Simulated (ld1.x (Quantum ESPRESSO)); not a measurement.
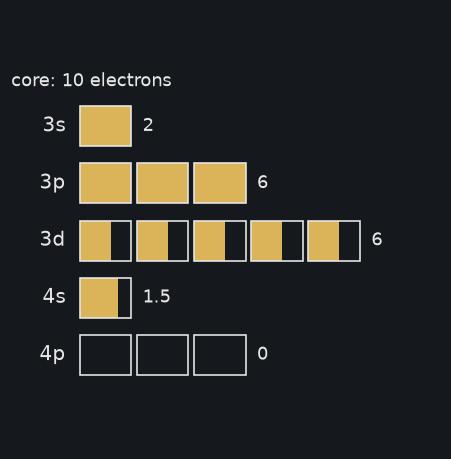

**Figure 1.** The valence shells of the reference configuration: a box for each of the 2l + 1 orbitals, shaded by the share of the shell that is filled, with the electron count at the right.

**Pseudopotential generation: Fe (part 1 of 2)**

Iron (Fe, Z = 26), core [Ne], reference valence 3s2 3p6 3d6 4s1.5 4p0 (an ion of charge +0.5), valence charge 16. Computed at this level: PAW potential, BLYP, scalar-relativistic, made with ld1.x (Quantum ESPRESSO) 7.5.

### Results in brief

- outcome: generated, but the overlap operator is not positive, so unusable
- largest excitation error: -199 meV (all-electron minus pseudo) for 3s2 3p6 3d4 4s0 4p0, out of 7 test configurations
- lowest eigenvalue of the overlap operator S in a Bessel basis (separate test): -2e+02 (p channel); it is negative, so in a basis up to 400 Ry S is not positive definite
- range over which the phases arctan(r u′/u) at the test radius agree within 0.05 rad (a looser test near the poles than one of phase shifts): s: over the whole range computed; p: between about -0.5 and 0.1 Ry; d: over the whole range computed
- hardware: 1 CPU thread, shared host
- wall time: 6 s

### Notes

The p channel couldn't be tested for ghost states or cutoffs, since the overlap operator isn't positive definite there.

### Input file
```
 &input
   title='Fe', zed=26., rel=1, dft='BLYP', iswitch=3,
   config='[Ar] 3d6 4s1.5 4p0',
   nld=3, rlderiv=1.60, eminld=-9.0, emaxld=5.0, deld=0.04
 /
 &inputp
   pseudotype=3, lpaw=.true., tm=.true., lloc=-1, rcloc=1.15,
   nlcc=.true., rcore=1.15,
   which_augfun='BESSEL', rmatch_augfun=1.30,
   file_pseudopw='Fe.UPF', file_wfcaegen='ae.wfc', file_wfcncgen='nc.wfc', file_beta='beta', file_chi='chi', file_wfcusgen='us.wfc'
 /
6
3S  1  0   2.00   0.00  1.20  1.40  0.0
4S  2  0   1.50   0.00  1.20  1.40  0.0
3P  2  1   6.00   0.00  1.20  1.40  0.0
4P  3  1   0.00   0.00  1.20  1.40  0.0
3D  3  2   6.00   0.00  1.35  1.45  0.0
3D  3  2   0.00   1.40  1.35  1.45  0.0
 &test
   configts(1)='3s2 3p6 3d6 4s1.5 4p0'
 /
```

### Input of the test run
```
 &input
   title='Fe', zed=26., rel=1, dft='BLYP', iswitch=2,
   config='[Ar] 3d6 4s1.5 4p0'
 /
 &test
   file_pseudo='Fe.UPF', nconf=8,
   configts(1)='3s2 3p6 3d6 4s1.5 4p0',
   configts(2)='3s2 3p6 3d6 4s2 4p0',
   configts(3)='3s2 3p6 3d6 4s1 4p0',
   configts(4)='3s2 3p6 3d6 4s0 4p0',
   configts(5)='3s2 3p6 3d5 4s0 4p0',
   configts(6)='3s2 3p6 3d7 4s0 4p0',
   configts(7)='3s2 3p6 3d4 4s0 4p0',
   configts(8)='3s2 3p6 3d6 4s0 4p2'
 /
```

Run as:
```bash
ld1.x < Fe.in > Fe.out
```

### Output
```
     Program LD1 v.7.5
     --------------------------- All-electron run ----------------------------

     Fe
     scalar relativistic calculation

     atomic number is 26.00
     dft =BLYP   lsd =0 sic =0 latt =0  beta=0.20 tr2=1.0E-14
     Exchange-correlation= BLYP
                           (   1   3   1   3   0   0   0)
     mesh =1191 r(mesh) = 101.18024 a.u. xmin = -7.00 dx = 0.01250
     1 Ry =  13.60569312 eV, c = 137.03599908

     n l     nl                  e(Ry)          e(Ha)          e(eV)
     1 0     1S 1( 2.00)      -514.8829      -257.4414     -7005.3385
     2 0     2S 1( 2.00)       -60.5496       -30.2748      -823.8196
     2 1     2P 1( 6.00)       -51.6530       -25.8265      -702.7742
     3 0     3S 1( 2.00)        -7.1900        -3.5950       -97.8244
     3 1     3P 1( 6.00)        -4.6994        -2.3497       -63.9391
     3 2     3D 1( 6.00)        -0.8429        -0.4214       -11.4678
     4 0     4S 1( 1.50)        -0.6384        -0.3192        -8.6856
     4 1     4P 1( 0.00)        -0.3063        -0.1532        -4.1679

     final scf error:  8.6E-15 reached in  29 iterations

     Etot =   -2545.296243 Ry,   -1272.648121 Ha,  -34630.519588 eV

     Ekin =    2575.884956 Ry,    1287.942478 Ha,   35046.700226 eV
     Encl =   -6078.254145 Ry,   -3039.127073 Ha,  -82698.860621 eV
     Eh   =    1068.634028 Ry,     534.317014 Ha,   14539.506649 eV
     Exc  =    -111.561082 Ry,     -55.780541 Ha,   -1517.865843 eV

     normalization and overlap integrals

     s(1S/1S) =  1.000000  <r> =   0.0585  <r2> =    0.0046  r(max) =   0.0385
     s(2S/2S) =  1.000000  <r> =   0.2670  <r2> =    0.0842  r(max) =   0.2213
     s(2P/2P) =  1.000000  <r> =   0.2355  <r2> =    0.0682  r(max) =   0.1790
     s(3S/3S) =  1.000000  <r> =   0.8108  <r2> =    0.7595  r(max) =   0.6990
     s(3P/3P) =  1.000000  <r> =   0.8579  <r2> =    0.8693  r(max) =   0.7167
     s(3D/3D) =  1.000000  <r> =   1.1288  <r2> =    1.7084  r(max) =   0.7078
     s(4S/4S) =  1.000000  <r> =   2.8325  <r2> =    9.2632  r(max) =   2.3208
     s(4P/4P) =  1.000000  <r> =   3.8165  <r2> =   17.0767  r(max) =   3.0554

     ------------------------ End of All-electron run ------------------------

     --------------------- Generating PAW atomic setup --------------------

      Generating local potential from pseudized AE potential:
      Matching radius rcloc =   1.1500

      Local pseudo, rcloc= 1.152 Estimated cut-off energy=    18.50 Ry

      Computing core charge for nlcc:

       r > 1.15 : true rho core
       r < 1.15 : rho core = a sin(br)/r    a=   0.00  b=   2.56

      Integrated core pseudo-charge :   0.00
      Wfc-us  3S rcutus= 1.408  Estimated cut-off energy=    27.61 Ry
      Wfc-us  4S rcutus= 1.408  Estimated cut-off energy=    56.80 Ry
      Wfc-us  3P rcutus= 1.408  Estimated cut-off energy=    42.47 Ry
      Wfc-us  4P rcutus= 1.408  Estimated cut-off energy=    79.40 Ry
      Wfc-us  3D rcutus= 1.443  Estimated cut-off energy=    55.50 Ry
      Wfc-us  3D rcutus= 1.443  Estimated cut-off energy=    93.99 Ry

     Required augmentation: BESSEL   radius:    1.300000
     Suggested rho cutoff for augmentation:  58.22 Ry

     Estimated PAW energy = -328.999785 Ryd

     The PAW screened D coefficients
     5.60189     4.23637     0.00000     0.00000     0.00000     0.00000
     4.23637     1.98569     0.00000     0.00000     0.00000     0.00000
     0.00000     0.00000    -1.79628     0.31276     0.00000     0.00000
     0.00000     0.00000     0.31276    -0.02720     0.00000     0.00000
     0.00000     0.00000     0.00000     0.00000    -1.40453    -0.82014
     0.00000     0.00000     0.00000     0.00000    -0.82014    -1.10429

     The PAW descreened D coefficients (US)
     3.87474     1.23178     0.00000     0.00000     0.00000     0.00000
     1.23178     0.07572     0.00000     0.00000     0.00000     0.00000
     0.00000     0.00000     2.03439    -0.49165     0.00000     0.00000
     0.00000     0.00000    -0.49165    -0.71803     0.00000     0.00000
     0.00000     0.00000     0.00000     0.00000     3.51112     1.49508
     0.00000     0.00000     0.00000     0.00000     1.49508    -0.30780

     ------------------- End of pseudopotential generation -------------------

     --------------------------- All-electron run ----------------------------

     Fe
     scalar relativistic calculation

     atomic number is 26.00
     dft = SLA  LYP  B88  BLYP   lsd =0 sic =0 latt =0  beta=0.20 tr2=1.0E-14
     Exchange-correlation=  SLA  LYP  B88  BLYP
                           (   1   3   1   3   0   0   0)
     mesh =1191 r(mesh) = 101.18024 a.u. xmin = -7.00 dx = 0.01250
     1 Ry =  13.60569312 eV, c = 137.03599908

     n l     nl                  e(Ry)          e(Ha)          e(eV)
     1 0     1S 1( 2.00)      -514.8829      -257.4414     -7005.3385
     2 0     2S 1( 2.00)       -60.5496       -30.2748      -823.8196
     2 1     2P 1( 6.00)       -51.6530       -25.8265      -702.7742
     3 0     3S 1( 2.00)        -7.1900        -3.5950       -97.8244
     3 1     3P 1( 6.00)        -4.6994        -2.3497       -63.9391
     3 2     3D 1( 6.00)        -0.8429        -0.4214       -11.4678
     4 0     4S 1( 1.50)        -0.6384        -0.3192        -8.6856
     4 1     4P 1( 0.00)        -0.3063        -0.1532        -4.1679

     final scf error:  8.6E-15 reached in  29 iterations

     Etot =   -2545.296243 Ry,   -1272.648121 Ha,  -34630.519588 eV

     Ekin =    2575.884956 Ry,    1287.942478 Ha,   35046.700226 eV
     Encl =   -6078.254145 Ry,   -3039.127073 Ha,  -82698.860621 eV
     Eh   =    1068.634028 Ry,     534.317014 Ha,   14539.506649 eV
     Exc  =    -111.561082 Ry,     -55.780541 Ha,   -1517.865843 eV

     normalization and overlap integrals

     s(1S/1S) =  1.000000  <r> =   0.0585  <r2> =    0.0046  r(max) =   0.0385
     s(2S/2S) =  1.000000  <r> =   0.2670  <r2> =    0.0842  r(max) =   0.2213
     s(2P/2P) =  1.000000  <r> =   0.2355  <r2> =    0.0682  r(max) =   0.1790
     s(3S/3S) =  1.000000  <r> =   0.8108  <r2> =    0.7595  r(max) =   0.6990
     s(3P/3P) =  1.000000  <r> =   0.8579  <r2> =    0.8693  r(max) =   0.7167
     s(3D/3D) =  1.000000  <r> =   1.1288  <r2> =    1.7084  r(max) =   0.7078
     s(4S/4S) =  1.000000  <r> =   2.8325  <r2> =    9.2632  r(max) =   2.3208
     s(4P/4P) =  1.000000  <r> =   3.8165  <r2> =   17.0767  r(max) =   3.0554

     ------------------------ End of All-electron run ------------------------

     Computing logarithmic derivative in   1.60508
     Computing logarithmic derivative in   1.60508
     Computing the partial wave expansion
     R is outside the sphere for l=    0 j= 0.00
     R is outside the sphere for l=    0 j= 0.00
     R is outside the sphere for l=    1 j= 0.00
     R is outside the sphere for l=    1 j= 0.00
     R is outside the sphere for l=    2 j= 0.00
     R is outside the sphere for l=    2 j= 0.00

     ---------------------- Testing the pseudopotential ----------------------

     Fe
     scalar relativistic calculation

     atomic number is 26.00   valence charge is 16.00
     dft = SLA  LYP  B88  BLYP   lsd =0 sic =0 latt =0  beta=0.20 tr2=1.0E-14
     mesh =1191 r(mesh) = 101.18024 xmin = -7.00 dx = 0.01250

     n l     nl             e AE (Ry)        e PS (Ry)    De AE-PS (Ry)
     1 0     3S   1( 2.00)       -7.18996       -7.18993       -0.00003
     2 1     3P   1( 6.00)       -4.69944       -4.69941       -0.00002
     3 2     3D   1( 6.00)       -0.84286       -0.84285       -0.00002
     2 0     4S   1( 1.50)       -0.63838       -0.63837       -0.00001
     3 1     4P   1( 0.00)       -0.30633       -0.30633       -0.00001

     eps = 8.4E-15  iter =150

     Etot =   -2545.296243 Ry,   -1272.648121 Ha,  -34630.519588 eV
     Etotps =  -328.999690 Ry,    -164.499845 Ha,   -4476.268819 eV

     Ekin =     280.398094 Ry,     140.199047 Ha,    3815.010418 eV
     Encl =    -703.919750 Ry,    -351.959875 Ha,   -9577.316107 eV
     Ehrt =     206.083022 Ry,     103.041511 Ha,    2803.902352 eV
     Ecxc =    -111.561055 Ry,     -55.780528 Ha,   -1517.865482 eV
     (Ecc =      -0.000266 Ry,      -0.000133 Ha,      -0.003612 eV)

     ---------------------- End of pseudopotential test ----------------------
```

### Output of the test run (extracts)
```
     ---------------------- Testing the pseudopotential ----------------------

     Fe
     scalar relativistic calculation

     atomic number is 26.00   valence charge is 16.00
     dft =SLA  LYP  B88  BLYP   lsd =0 sic =0 latt =0  beta=0.20 tr2=1.0E-14
     mesh =1191 r(mesh) = 101.18024 xmin = -7.00 dx = 0.01250

     n l     nl             e AE (Ry)        e PS (Ry)    De AE-PS (Ry)
     1 0     3S   1( 2.00)       -7.18996       -7.18993       -0.00003
     2 1     3P   1( 6.00)       -4.69944       -4.69941       -0.00002
     3 2     3D   1( 6.00)       -0.84286       -0.84285       -0.00002
     2 0     4S   1( 1.50)       -0.63838       -0.63837       -0.00001
     3 1     4P   1( 0.00)       -0.30633       -0.30633       -0.00001

     eps = 5.7E-13  iter =201

     Etot =   -2545.296243 Ry,   -1272.648121 Ha,  -34630.519588 eV
     Etotps =  -328.999690 Ry,    -164.499845 Ha,   -4476.268819 eV

     Ekin =     280.398094 Ry,     140.199047 Ha,    3815.010418 eV
     Encl =    -703.919750 Ry,    -351.959875 Ha,   -9577.316107 eV
     Ehrt =     206.083022 Ry,     103.041511 Ha,    2803.902352 eV
     Ecxc =    -111.561055 Ry,     -55.780528 Ha,   -1517.865482 eV
     (Ecc =      -0.000266 Ry,      -0.000133 Ha,      -0.003612 eV)

     ---------------------- End of pseudopotential test ----------------------

     ---------------------- Testing the pseudopotential ----------------------

     Fe
     scalar relativistic calculation

     atomic number is 26.00   valence charge is 16.00
     dft =SLA  LYP  B88  BLYP   lsd =0 sic =0 latt =0  beta=0.20 tr2=1.0E-14
     mesh =1191 r(mesh) = 101.18024 xmin = -7.00 dx = 0.01250

     n l     nl             e AE (Ry)        e PS (Ry)    De AE-PS (Ry)
     1 0     3S   1( 2.00)       -6.88886       -6.88905        0.00020
     2 1     3P   1( 6.00)       -4.39793       -4.40026        0.00233
     3 2     3D   1( 6.00)       -0.54400       -0.54600        0.00200
     2 0     4S   1( 2.00)       -0.38385       -0.38321       -0.00064
     3 1     4P   1( 0.00)       -0.09319       -0.09539        0.00220

     eps = 2.5E-13  iter =201

     Etot =   -2545.550880 Ry,   -1272.775440 Ha,  -34633.984099 eV
     Etotps =  -329.254160 Ry,    -164.627080 Ha,   -4479.731058 eV
     dEtot_ae =      -0.254637 Ry
     dEtot_ps =      -0.254470 Ry,   Delta E=      -0.000167 Ry

     Ekin =     279.977090 Ry,     139.988545 Ha,    3809.282372 eV
     Encl =    -708.266214 Ry,    -354.133107 Ha,   -9636.452763 eV
     Ehrt =     210.758466 Ry,     105.379233 Ha,    2867.515015 eV
     Ecxc =    -111.723502 Ry,     -55.861751 Ha,   -1520.075682 eV
     (Ecc =      -0.000266 Ry,      -0.000133 Ha,      -0.003612 eV)

     ---------------------- End of pseudopotential test ----------------------

     ---------------------- Testing the pseudopotential ----------------------

     Fe
     scalar relativistic calculation

     atomic number is 26.00   valence charge is 16.00
     dft =SLA  LYP  B88  BLYP   lsd =0 sic =0 latt =0  beta=0.20 tr2=1.0E-14
     mesh =1191 r(mesh) = 101.18024 xmin = -7.00 dx = 0.01250

     n l     nl             e AE (Ry)        e PS (Ry)    De AE-PS (Ry)
     1 0     3S   1( 2.00)       -7.52008       -7.52028        0.00019
     2 1     3P   1( 6.00)       -5.02987       -5.02697       -0.00290
     3 2     3D   1( 6.00)       -1.16935       -1.16698       -0.00237
     2 0     4S   1( 1.00)       -0.91225       -0.91385        0.00160
     3 1     4P   1( 0.00)       -0.54451       -0.54699        0.00248

     eps = 1.1E-12  iter =201

     Etot =   -2544.909342 Ry,   -1272.454671 Ha,  -34625.255529 eV
     Etotps =  -328.612401 Ry,    -164.306200 Ha,   -4470.999480 eV
     dEtot_ae =       0.386901 Ry
     dEtot_ps =       0.387289 Ry,   Delta E=      -0.000388 Ry

     Ekin =     280.943364 Ry,     140.471682 Ha,    3822.429199 eV
     Encl =    -699.277929 Ry,    -349.638965 Ha,   -9514.160912 eV
     Ehrt =     201.113400 Ry,     100.556700 Ha,    2736.287198 eV
     Ecxc =    -111.391235 Ry,     -55.695618 Ha,   -1515.554966 eV
     (Ecc =      -0.000266 Ry,      -0.000133 Ha,      -0.003612 eV)

     ---------------------- End of pseudopotential test ----------------------

     ---------------------- Testing the pseudopotential ----------------------

     Fe
     scalar relativistic calculation

     atomic number is 26.00   valence charge is 16.00
     dft =SLA  LYP  B88  BLYP   lsd =0 sic =0 latt =0  beta=0.20 tr2=1.0E-14
     mesh =1191 r(mesh) = 101.18024 xmin = -7.00 dx = 0.01250

     n l     nl             e AE (Ry)        e PS (Ry)    De AE-PS (Ry)
     1 0     3S   1( 2.00)       -8.25458       -8.25853        0.00395
     2 1     3P   1( 6.00)       -5.76444       -5.75456       -0.00988  !
     3 2     3D   1( 6.00)       -1.89183       -1.88441       -0.00742  !
     2 0     4S   1( 0.00)       -1.50529       -1.51561        0.01031  !
     3 1     4P   1( 0.00)       -1.07194       -1.10319        0.03124  !

     eps = 2.9E-13  iter =201

     Etot =   -2543.705250 Ry,   -1271.852625 Ha,  -34608.873023 eV
     Etotps =  -327.403064 Ry,    -163.701532 Ha,   -4454.545617 eV
     dEtot_ae =       1.590993 Ry
     dEtot_ps =       1.596626 Ry,   Delta E=      -0.005633 Ry

     Ekin =     282.593327 Ry,     141.296663 Ha,    3844.878083 eV
     Encl =    -689.503388 Ry,    -344.751694 Ha,   -9381.171506 eV
     Ehrt =     190.560055 Ry,      95.280028 Ha,    2592.701630 eV
     Ecxc =    -111.053058 Ry,     -55.526529 Ha,   -1510.953824 eV
     (Ecc =      -0.000266 Ry,      -0.000133 Ha,      -0.003612 eV)

     ---------------------- End of pseudopotential test ----------------------

     ---------------------- Testing the pseudopotential ----------------------

     Fe
     scalar relativistic calculation

     atomic number is 26.00   valence charge is 16.00
     dft =SLA  LYP  B88  BLYP   lsd =0 sic =0 latt =0  beta=0.20 tr2=1.0E-14
     mesh =1191 r(mesh) = 101.18024 xmin = -7.00 dx = 0.01250

     n l     nl             e AE (Ry)        e PS (Ry)    De AE-PS (Ry)
     1 0     3S   1( 2.00)       -9.62480       -9.62493        0.00013
     2 1     3P   1( 6.00)       -7.11682       -7.11650       -0.00032
     3 2     3D   1( 5.00)       -3.17520       -3.17488       -0.00032
     2 0     4S   1( 0.00)       -2.32844       -2.32871        0.00027
     3 1     4P   1( 0.00)       -1.80488       -2.05243        0.24755  !

     eps = 1.4E-13  iter =201

     Etot =   -2541.189656 Ry,   -1270.594828 Ha,  -34574.646624 eV
     Etotps =  -324.892880 Ry,    -162.446440 Ha,   -4420.392826 eV
     dEtot_ae =       4.106587 Ry
     dEtot_ps =       4.106810 Ry,   Delta E=      -0.000223 Ry

     Ekin =     276.472904 Ry,     138.236452 Ha,    3761.605488 eV
     Encl =    -663.831207 Ry,    -331.915603 Ha,   -9031.883687 eV
     Ehrt =     172.227191 Ry,      86.113596 Ha,    2343.270313 eV
     Ecxc =    -109.761769 Ry,     -54.880884 Ha,   -1493.384940 eV
     (Ecc =      -0.000266 Ry,      -0.000133 Ha,      -0.003612 eV)

     ---------------------- End of pseudopotential test ----------------------

     ---------------------- Testing the pseudopotential ----------------------

     Fe
     scalar relativistic calculation

     atomic number is 26.00   valence charge is 16.00
     dft =SLA  LYP  B88  BLYP   lsd =0 sic =0 latt =0  beta=0.20 tr2=1.0E-14
     mesh =1191 r(mesh) = 101.18024 xmin = -7.00 dx = 0.01250

     n l     nl             e AE (Ry)        e PS (Ry)    De AE-PS (Ry)
     1 0     3S   1( 2.00)       -7.13355       -7.14562        0.01207  !
     2 1     3P   1( 6.00)       -4.65463       -4.64725       -0.00738  !
     3 2     3D   1( 7.00)       -0.84850       -0.84571       -0.00279
     2 0     4S   1( 0.00)       -0.80612       -0.81779        0.01167  !
     3 1     4P   1( 0.00)       -0.47257       -0.47831        0.00574  !

     eps = 2.8E-13  iter =201

     Etot =   -2545.052927 Ry,   -1272.526464 Ha,  -34627.209111 eV
     Etotps =  -328.745271 Ry,    -164.372636 Ha,   -4472.807274 eV
     dEtot_ae =       0.243316 Ry
     dEtot_ps =       0.254419 Ry,   Delta E=      -0.011103 Ry

     Ekin =     285.234465 Ry,     142.617233 Ha,    3880.812604 eV
     Encl =    -708.430988 Ry,    -354.215494 Ha,   -9638.694626 eV
     Ehrt =     206.422219 Ry,     103.211110 Ha,    2808.517366 eV
     Ecxc =    -111.970967 Ry,     -55.985484 Ha,   -1523.442617 eV
     (Ecc =      -0.000266 Ry,      -0.000133 Ha,      -0.003612 eV)

     ---------------------- End of pseudopotential test ----------------------
```

(Continued in part 2.)
